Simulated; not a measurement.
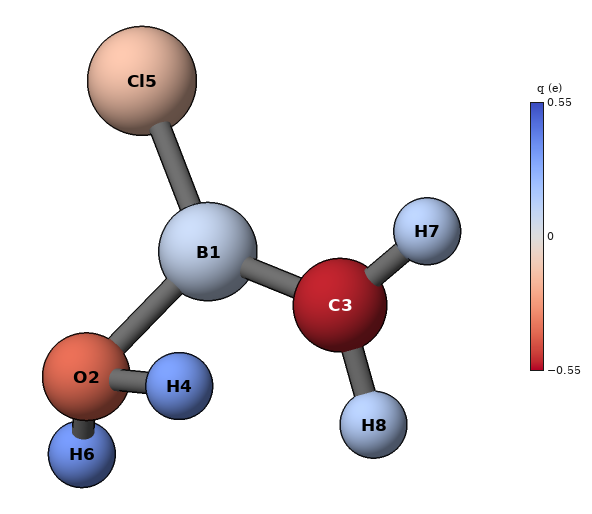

Atoms are coloured by their Mulliken charges. Computed geometry: PBE0-D4/def2-TZVP saddle-point search. Level of theory: RKS PBE0-D4/def2-TZVP.

List the Mulliken charges.

| atom | value (e) |
| --- | --- |
| B1 | 0.09 |
| O2 | −0.39 |
| C3 | −0.52 |
| H4 | 0.33 |
| Cl5 | −0.14 |
| H6 | 0.35 |
| H7 | 0.13 |
| H8 | 0.15 |

Mulliken values depend strongly on the basis set and can even reverse the polarity of a bond.

Time and hardware: the PBE0-D4/def2-TZVP vibrational analysis behind this (8 atoms in its input) took 1.7 min on 2 threads of Arm Neoverse V2. The host was shared, and the program was a development build.
